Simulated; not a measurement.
## SiS2 (1T monolayer): band edges against the vacuum level

Wanted: ionisation potential and electron affinity of SiS2 (1T monolayer) from density functionals and G0W0.

Method: density functionals and G0W0, plane waves, PAW, Coulomb interaction cut off across the vacuum.

### 1. The starting structure

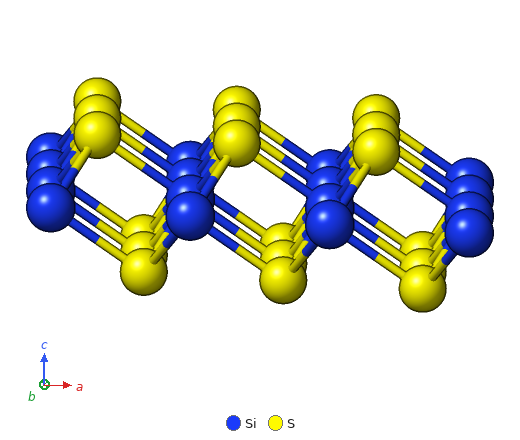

The cell as given, nearly edge on (silicon blue, sulfur yellow). 3×3×1 cells are drawn. Some periodic images of atoms are drawn too.

The cell holds 3 atoms: 1 Si and 2 S. Its edges and angles: a = 3.301 Å, b = 3.301 Å, c = 28.500 Å, α = 90.0°, β = 90.0°, γ = 120.0°. Vacuum lies along c.

The structure was relaxed with PBE. The runs that relaxed it are not among those shown. The Coulomb interaction is cut off across the vacuum.

### 2. PBE, 6×6×1 mesh

Levels along a band path, at the cheap level, show where the edges lie and whether the meshes to come will hold them.

This step: DFT, PBE, plane waves, PAW; PAW set soft_1.

The input, input.yaml:

```yaml
crystal:
  lattice:
    - [3.3007335423, 0.0, 0.0]
    - [-1.6503667711, 2.8585190987, 0.0]
    - [0.0, 0.0, 28.5]
  atoms:
    - { symbol: Si, position: [0.0, 0.0, 0.5] }
    - { symbol: S, position: [0.3333333333, 0.6666666667, 0.5464422457] }
    - { symbol: S, position: [0.6666666667, 0.3333333333, 0.4535577543] }
  periodic: [true, true, false]
kpoints:
  mp_grid: { grid: [6, 6, 1] }
  band_path:
    path:
      - [0, 0, 0]
      - [0.5, 0, 0]
      - [0.3333333333333, 0.3333333333333, 0]
      - [0, 0, 0]
    npoints: 10
hamiltonian:
  xc: pbe
  pseudopotentials: { kind: paw, paw: { folder: soft_1 } }
scf:
  occupations: { method: fermi_dirac, width: 0.02 }
  n_extra_bands: 5
output:
  eigenvalues: true
  write_density: true
  write_potential: true
  elf: true
  volumetric_format: npy
```

Started as:

```console
$ dft run input.yaml --threads 4 --pin off --max-ram 17510MiB --backend cpu --events-out ev --progress --plain --runs-dir out
```

Numbers of over 12 decimals in the logs are rounded to 6 here.

The program printed:

```text
scf.n_extra_bands = 5 over 8 filled bands (N_el = 16.0): the run solves 13 bands
Engine: dft, aarch64-unknown-linux-gnu
Pseudopotentials: kind: paw
Pseudopotential: Si, paw, valence charge 4, recommended cutoff 420 eV (normal), soft_1/Si.paw
Pseudopotential: S, paw, valence charge 6, recommended cutoff 420 eV (normal), soft_1/S.paw
Functional definition: PBE
  parameter kappa = 0.804
  parameter beta = 0.066725
  exchange = pbe_x(kappa = kappa, mu = beta*pi^2/3)
  correlation = pbe_c(beta = beta)
Crystal: 3 atoms, lattice volume = 268.903 Å³
Basis set: ecut = 420 eV, 5363 PW (Γ)
Bands: 13, of which v1, the nominal top of the filled ones, is band 8 counted from 1 (7 counted from 0)
Symmetry: 12 space group operations
Space group: P-3m1 (ITA 164), of the structure as read, at distance tolerance 6.5e-5 Å
k-points: 7 of 36
Non-local potential: Si, projectors of the file, l = 0: 2, l = 1: 2, l = 2: 1
Non-local potential: S, projectors of the file, l = 0: 2, l = 1: 2, l = 2: 1
PAW form: soft (Blöchl's): semilocal exchange-correlation on the pseudo side does not see the compensation charge
PAW one-centre angular grid: Si, 110 points (default); XC on 64 Gauss nodes
PAW one-centre angular grid: S, 110 points (default); XC on 64 Gauss nodes
Initial density: superposition of atomic densities (neutral atoms: chi_scale 0, normalization atom)
Initial wavefunctions: pseudopotential atomic-orbital guess
Functional: x = pbe(κ = 0.804, μ = 0.219515), c = pbe(β = 0.066725)
SCF iter   1: F=—  HF=-2441.861257 eV  |F-HF|=—  |Δ(HF+E_count)|=         —  Δρ=1.96e-2  dr2=1.02e0  ethr=3.10e-3  ⟨swp⟩=17.6  Hψ=1291  notcnv=0
preconditioner: auto → none  [insulator: Δε(μ)=1.757 eV  Ē_g=11.423 eV  σ=0.020 eV  W_gap=1.00  n_scr=14 (ndim 8)  ℏωp=9.1 eV  f_vac=0.754  D(μ)=0.00/eV (n_scr^D=0)  ε∞_Penn≈1.6]
SCF iter   2: F=—  HF=-2441.591502 eV  |F-HF|=—  |Δ(HF+E_count)|=   2.70e-1  Δρ=8.12e-3  dr2=9.59e-2  ethr=3.10e-3  ⟨swp⟩=3.4  Hψ=250  notcnv=0  defer=7
SCF iter   3: F=—  HF=-2441.585306 eV  |F-HF|=—  |Δ(HF+E_count)|=   6.20e-3  Δρ=2.86e-3  dr2=1.48e-2  ethr=6.00e-4  ⟨swp⟩=2.7  Hψ=148  notcnv=0  defer=7
SCF iter   4: F=—  HF=-2441.586643 eV  |F-HF|=—  |Δ(HF+E_count)|=   1.34e-3  Δρ=7.87e-4  dr2=7.32e-3  ethr=9.24e-5  ⟨swp⟩=4.1  Hψ=235  notcnv=0  defer=7
SCF iter   5: F=—  HF=-2441.584892 eV  |F-HF|=—  |Δ(HF+E_count)|=   1.75e-3  Δρ=2.40e-4  dr2=1.58e-4  ethr=4.57e-5  ⟨swp⟩=3.6  Hψ=181  notcnv=0  defer=8
SCF iter   6: F=—  HF=-2441.584939 eV  |F-HF|=—  |Δ(HF+E_count)|=   4.70e-5  Δρ=1.88e-4  dr2=2.15e-4  ethr=9.89e-7  ⟨swp⟩=4.0  Hψ=221  notcnv=0  defer=7
SCF iter   7: F=—  HF=-2441.584884 eV  |F-HF|=—  |Δ(HF+E_count)|=   5.42e-5  Δρ=2.52e-5  dr2=3.40e-6  ethr=9.89e-7  ⟨swp⟩=2.4  Hψ=131  notcnv=0  defer=7
SCF iter   8: F=—  HF=-2441.584895 eV  |F-HF|=—  |Δ(HF+E_count)|=   1.07e-5  Δρ=2.97e-6  dr2=2.00e-8  ethr=6.25e-10  ⟨swp⟩=13.6  Hψ=749  notcnv=0
SCF iter   9: F=-2441.584895 eV  HF=-2441.584895 eV  |F-HF|=1.26e-9  |Δ(HF+E_count)|=   3.42e-9  Δρ=1.17e-6  dr2=2.69e-9  ethr=1.25e-10  ⟨swp⟩=1.1  Hψ=297  notcnv=0
SCF 1 converged in 9 iterations: F = -2441.584895 eV  dr2 = 2.69e-9
[...]
NSCF: frozen V_eff on 31 k-points
WARN: The output density's exchange-correlation potential varies sharply where the density is thin. Do not read a vacuum level from v_tot or v_xc, or from such a field of the output density. On a cell that repeats whose density bears no net charge and no dipole along the vacuum's axis use v_es (v_loc + v_h of the components); under efield.dipole_correction with no amplitude use v_es + v_field, which holds any externa [...]
SCF converged after 9 iterations
Free energy (F): -2441.584895 eV
Harris-Foulkes:  -2441.584895 eV  (|F-HF|=1.26e-9)
Internal energy: -2441.584895 eV  (E = F + TS)
E sigma→0 (E₀):  -2441.584895 eV
Fermi energy:    -5.770805 eV
--- Per-component energies (eV) ---
  E_band       = -191.031802
  E_kinetic    = 256.317364
  E_local      = -14108.841437  (includes V_loc(G=0)·N_el)
  E_nonlocal   = 89.386040
  E_hartree    = 6903.871991
  E_xc         = -235.296499
  E_vxc        = -214.717198  (∫ρ·V_xc dr)
  E_paw        = -1728.480606  (= ΣΔE_a)
  E_vpaw       = -20.920392  (= ΣTr[D̂ρ^β])
  E_aug_tail   = 0.000032  (compensation charges beyond the density's cutoff)
  E_ewald      = 6381.458220
  E_smearing   = -0.000000  (= −TS)
  E_closure    = 0.000000  (closes the sum)
  Σ components = -2441.584895   (vs F -2441.584895, Δ=0.00e0)
--- Band table (eV; the first three rows and the last of 7) ---
  k-point 0: bands = [... 4 lower, -6.9061, -6.9061, -6.8500, -6.8500, -2.6393, -1.9370 (-1.9369°), -1.2748, -1.2748, ... 1 higher]
  k-point 1: bands = [... 4 lower, -8.0674, -7.9896, -7.4172, -6.4806, -2.8123, -1.0312 (-1.0312°), -0.5323 (-0.5323°), -0.2578, ... 1 higher]
  k-point 2: bands = [... 4 lower, -9.3245, -9.0593, -7.2938, -6.8425, -4.3634, -1.1404, -0.7458, 0.4031, ... 1 higher]
  k-point 6: bands = [... 4 lower, -11.2480, -10.7697, -7.4927, -7.4927, -3.3116, 0.0811, 0.0811, 1.3747, ... 1 higher]
  ° read free of the cell's end (the report's vacuum.weakly_bound_levels)
```

The job ended after 1.6 s (4 threads of Arm Neoverse V1, shared host; peak memory 0.43 GiB; 5.5 s of CPU time).

Reading the cycles: dr2 is the Hartree energy of the density residual (eV), the measure of convergence; HF is the Harris–Foulkes estimate of the energy, which meets the free energy F at convergence.

Numbers from this step:

```yaml
filled_bands: 8
gap: 1.394 eV
valence_top_at: k = (0.150, 0.000, 0.000)
conduction_bottom_at: M
least_direct_gap: 1.984 eV
cell_height: 28.5 Å
thickness_between_outer_atoms: 2.647 Å
ionisation_potential_top_face: 6.469 eV
electron_affinity_top_face: 5.075 eV
```

The gap is indirect, with the least direct gap 0.59 eV higher.

Planar mean of the electrostatic potential energy against height above the sheet's middle:

| height above the sheet's middle (Å) | planar mean of the electrostatic potential energy (eV) |
| --- | --- |
| -6 | -2.4e-5 |
| -4 | -0.0113 |
| -2 | -6.02 |
| 0 | -14.1 |
| 2 | -6.02 |
| 4 | -0.0113 |
| 6 | -2.4e-5 |

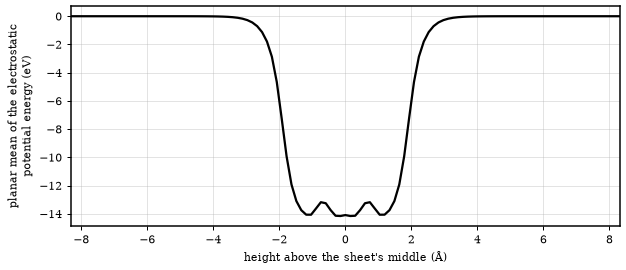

Planar mean of the electrostatic potential energy, plotted against height above the sheet's middle.

### 3. HSE06, 6×6×1 mesh

The screened hybrid is the usual rung above semilocal functionals: a quarter of exact exchange, cut off beyond a few ångström.

This step: DFT, HSE06, plane waves, PAW; PAW set soft_1.

The input, input.yaml:

```yaml
crystal:
  lattice:
    - [3.3007335423, 0.0, 0.0]
    - [-1.6503667711, 2.8585190987, 0.0]
    - [0.0, 0.0, 28.5]
  atoms:
    - { symbol: Si, position: [0.0, 0.0, 0.5] }
    - { symbol: S, position: [0.3333333333, 0.6666666667, 0.5464422457] }
    - { symbol: S, position: [0.6666666667, 0.3333333333, 0.4535577543] }
  periodic: [true, true, false]
kpoints:
  mp_grid: { grid: [6, 6, 1] }
  band_path:
    path:
      - [0.0, 0.0, 0.0]
      - [0.5, 0.0, 0.0]
      - [0.3333333333, 0.3333333333, 0.0]
      - [0.15, 0.0, 0.0]
    npoints: 1
hamiltonian:
  xc: hse06
  pseudopotentials: { kind: paw, paw: { folder: soft_1 } }
scf:
  occupations: { method: fixed }
  n_extra_bands: 5
  convergence: { dr2_threshold: 1.0e-10 }
output:
  eigenvalues: true
```

The program printed:

```text
[...]
davidson cushion auto → on  (no smearing: the cushion is to keep the highest requested band from converging to the state above it; pin scf.eigensolver.cushion to override)
Crystal: 3 atoms, lattice volume = 268.903 Å³
Basis set: ecut = 420 eV, 5363 PW (Γ)
Bands: 13, of which v1, the nominal top of the filled ones, is band 8 counted from 1 (7 counted from 0)
Symmetry: 12 space group operations
[...]
k-points: 7 of 36
[...]
iter 1 solved again at ethr=6.18e-3 eV; its pass at ethr=1.00e-1 eV (dr2=9.88e-1 eV) is discarded
[...]
SCF iter   5: F=-2441.585044 eV  HF=-2441.585061 eV  |F-HF|=1.72e-5  |Δ(HF+E_count)|=   3.08e-3  Δρ=2.00e-4  dr2=8.18e-5  ethr=8.03e-5  ⟨swp⟩=3.1  Hψ=261  notcnv=0
SCF 1 stopped early in 5 iterations: F = -2441.585044 eV  dr2 = 8.18e-5
[...]
NSCF: frozen V_eff on 4 k-points
hybrid SCF converged: 2 outer / 11 inner (+5 warm-up), last move |dexx| = 7.86e-8 eV, tail = 4.68e-10 eV
Stability not checked: this state was not tested for a lower state beside it, because the functional holds exact exchange (a hybrid, or Hartree-Fock), whose exchange loop this test does not read (fock_operator; see scf.lower_state_search)
Free energy (F): -2443.164060 eV
Frozen-core exchange: fock
[...]
Internal energy: -2443.164060 eV  (E = F + TS)
E sigma→0 (E₀):  -2443.164060 eV
Fermi energy:    -7.093437 eV
[...]
--- Band table (eV; the first three rows and the last of 7) ---
  k-point 0: bands = [... 4 lower, -7.5386, -7.5386, -7.5193, -7.5193, -2.1810, -1.4974, -0.7373, -0.7373, ... 1 higher]
  k-point 1: bands = [... 4 lower, -8.8251, -8.7103, -8.1879, -7.0934, -2.3973, -0.6117, 0.0398, 0.0723, ... 1 higher]
  k-point 2: bands = [... 4 lower, -10.2365, -9.9184, -8.0490, -7.4835, -4.0723, -0.7348, -0.2692, 1.0859, ... 1 higher]
  k-point 6: bands = [... 4 lower, -12.3192, -11.8062, -8.2402, -8.2402, -2.9296, 0.6091, 0.6091, 2.0723, ... 1 higher]
  the weakly bound empty levels are not read free of the cell's end (exact_exchange)
```

Run time: 37 s. Hardware: 4 threads; peak memory 2.7 GiB; 2.3 min of CPU time.

This step gave:

```yaml
gap: 2.253 eV
valence_top_at: k = (0.150, 0.000, 0.000)
conduction_bottom_at: M
least_direct_gap: 2.892 eV
cell_height: 28.5 Å
thickness_between_outer_atoms: 2.647 Å
ionisation_potential_top_face: 7.082 eV
electron_affinity_top_face: 4.830 eV
exact_exchange_fraction: 0.25
```

The gap stands +0.86 eV against PBE.

### 4. PBE0, 6×6×1 mesh

PBE0 differs from HSE06 by long-range exchange, so the pair shows what that tail is worth.

This step: DFT, PBE0, plane waves, PAW; PAW set soft_1.

input.yaml: that of step 3 with these lines changed.

```diff
@@ -20,3 +20,3 @@
 hamiltonian:
-  xc: hse06
+  xc: pbe0
   pseudopotentials: { kind: paw, paw: { folder: soft_1 } }
@@ -25,3 +25,2 @@
   n_extra_bands: 5
-  convergence: { dr2_threshold: 1.0e-10 }
 output:
```

The program printed:

```text
[...]
Crystal: 3 atoms, lattice volume = 268.903 Å³
Basis set: ecut = 420 eV, 5363 PW (Γ)
Bands: 13, of which v1, the nominal top of the filled ones, is band 8 counted from 1 (7 counted from 0)
Symmetry: 12 space group operations
[...]
k-points: 7 of 36
[...]
SCF iter   5: F=-2441.585476 eV  HF=-2441.585494 eV  |F-HF|=1.74e-5  |Δ(HF+E_count)|=   3.09e-3  Δρ=2.00e-4  dr2=8.19e-5  ethr=8.05e-5  ⟨swp⟩=3.1  Hψ=261  notcnv=0
[...]
k-point 0: bands = [... 4 lower, -7.9019, -7.9019, -7.8913, -7.8913, -1.8408, -1.1490, -0.3671, -0.3671, ... 1 higher]
  k-point 1: bands = [... 4 lower, -9.2059, -9.0942, -8.5805, -7.4553, -2.0379, -0.2856, 0.2849, 0.4518, ... 1 higher]
  k-point 2: bands = [... 4 lower, -10.6438, -10.3049, -8.4358, -7.8538, -3.7220, -0.3791, 0.0960, 1.4730, ... 1 higher]
  k-point 6: bands = [... 4 lower, -12.7426, -12.2196, -8.6259, -8.6259, -2.5618, 0.9832, 0.9832, 2.4612, ... 1 higher]
  the weakly bound empty levels are not read free of the cell's end (exact_exchange)
[key lines of the parts left out:]
Free energy (F): -2443.726421 eV
Fermi energy:    -7.455266 eV
```

It took 33 s on 4 threads; peak memory 2.7 GiB; 2.1 min of CPU time.

This step gave:

- gap: 2.959 eV
- valence top at: k = (0.150, 0.000, 0.000)
- conduction bottom at: M
- least direct gap: 3.610 eV
- ionisation potential (top face): 7.443 eV
- electron affinity (top face): 4.484 eV

The gap stands +1.56 eV against PBE.

### 5. G0W0@PBE, 93 bands, 6×6×1 mesh

Now the one-shot GW correction: screening in the RPA, then the self-energy of the levels asked for. This step takes PAW set soft_1 files.

This step: G0W0 on PBE, plane waves, PAW; PAW set soft_1.

The input, input.yaml:

```yaml
crystal:
  lattice:
    - [3.3007335423, 0.0, 0.0]
    - [-1.6503667711, 2.8585190987, 0.0]
    - [0.0, 0.0, 28.5]
  atoms:
    - { symbol: Si, position: [0.0, 0.0, 0.5] }
    - { symbol: S, position: [0.3333333333, 0.6666666667, 0.5464422457] }
    - { symbol: S, position: [0.6666666667, 0.3333333333, 0.4535577543] }
  periodic: [true, true, false]
kpoints:
  mp_grid: { grid: [6, 6, 1] }
hamiltonian:
  xc: pbe
  pseudopotentials: { kind: paw, paw: { folder: soft_1 } }
scf:
  occupations: { method: fixed }
gw:
  n_empty_bands: 85
  ecut_chi: 27.0
  qp_bands: [v2, c2]
  qp_kpoints: band_edges
  screening: { model: contour_deformation }
```

The program printed:

```text
[...]
Crystal: 3 atoms, lattice volume = 268.903 Å³
Basis set: ecut = 420 eV, 5363 PW (Γ)
Bands: 12, of which v1, the nominal top of the filled ones, is band 8 counted from 1 (7 counted from 0)
Symmetry: 12 space group operations
[...]
k-points: 7 of 36
[...]
1    10     -1.0315    -7.1658    -3.3221   -11.6392  0.8056     0.1415     0.1197  root
[...]
6     7     -7.4930   -17.8392     2.6687   -14.8076  0.7565    -7.8591    -7.8558  root
     6     8     -7.4930   -17.8392     2.6687   -14.8076  0.7565    -7.8591    -7.8558  root
     6     9     -3.3119    -9.3771    -3.1780   -13.8589  0.7813    -1.9712    -2.0081  root
     6    10      0.0808    -7.0796    -3.7872   -12.1758  0.7893     1.4417     1.3898  root
[key lines of the parts left out:]
SCF converged after 8 iterations
Free energy (F): -2441.584895 eV
Fermi energy:    -6.480871 eV
```

Run time: 9.1 s. Hardware: 4 threads; peak memory 0.54 GiB.

Numbers from this step:

```yaml
bands_summed: 93
plane_waves_in_the_screening_matrix: 103
g0w0_gap_on_the_mesh: 2.697 eV
k_of_the_valence_top: 0, 0.1667, 0
k_of_the_conduction_bottom: 0, -0.5, 0
starting_gap_on_the_mesh: 1.406 eV
least_direct_g0w0_gap_on_the_computed_points: 3.358 eV
```

The gap on the mesh goes from 1.41 eV to 2.70 eV, a correction of +1.29 eV. Between the two edge states, bare exchange in place of the xc potential would open the gap by 6.35 eV, and correlation takes back 5.06 eV.

(Part 1 of 2 ends here.)

[Paths, hosts, dates, memory and timing lines, banners, echoed tables and standing remarks are left out of the program output.]

[Logs are printed without paths, hosts, clocks, repeated set-up lines and the standing remarks that a program may print on its own settings, such as how far it seeks lower states.]

[Runs of the session that timed out or met a known fault of the program may be left out.]

[Cells called generated may have been cut or substituted from an entry of the Crystallography Open Database or the Materials Project.]

[Hosts, paths, dates, database ids (printed as entryN), source tags and the programs' standing remarks are cut or masked in the printed files.]
